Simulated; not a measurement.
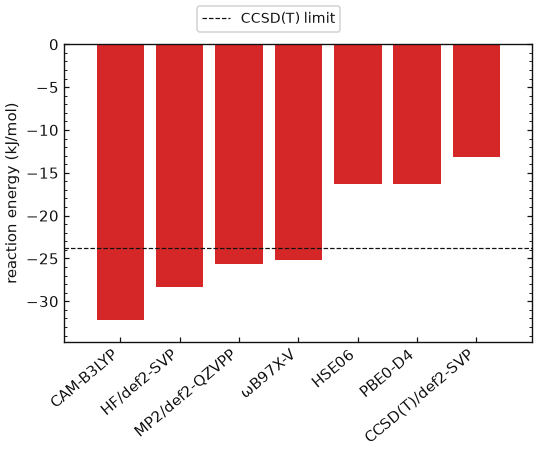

Electronic reaction energy of B₂Si₂H₆ ([SiH3]B1B[SiH2]1) + C₂H₇N (CCN) → C₂H₉NSi (CCN[SiH3]) + B₂SiH₄ (B1B[SiH2]1) (SMILES in brackets) at several levels (functionals in def2-TZVPP unless a basis is named), isolated molecules at PBE0-D4 triple-zeta geometries, minima by their frequencies, no zero-point or thermal terms. The line is frozen-core CCSD(T) at the basis limit (MP2 extrapolated from triple and quadruple zeta, plus CCSD(T) less MP2 in a smaller set). No dispersion term is added to CAM-B3LYP and HSE06. The distance of HF/def2-SVP, MP2/def2-QZVPP and CCSD(T)/def2-SVP to the limit includes basis error.

Q: What do zero-point energy and temperature add?

A: Zero-point change −8.3 kJ/mol; at 298.15 K and 1 bar the CCSD(T) limit plus thermal terms gives an enthalpy of reaction of −31.8 and a free energy of −30.7 kJ/mol (harmonic PBE0-D4 modes, ideal gas).

Q: Give the values.

A:
```tsv
level	kJ/mol	less CCSD(T) limit
CAM-B3LYP	−32.2	−8.3
HF/def2-SVP	−28.3	−4.5
MP2/def2-QZVPP	−25.7	−1.8
ωB97X-V	−25.1	−1.3
HSE06	−16.3	7.5
PBE0-D4	−16.3	7.5
CCSD(T)/def2-SVP	−13.1	10.7
CCSD(T) limit	−23.8	0.0
```

Known limits of this run: one conformer of each flexible molecule.
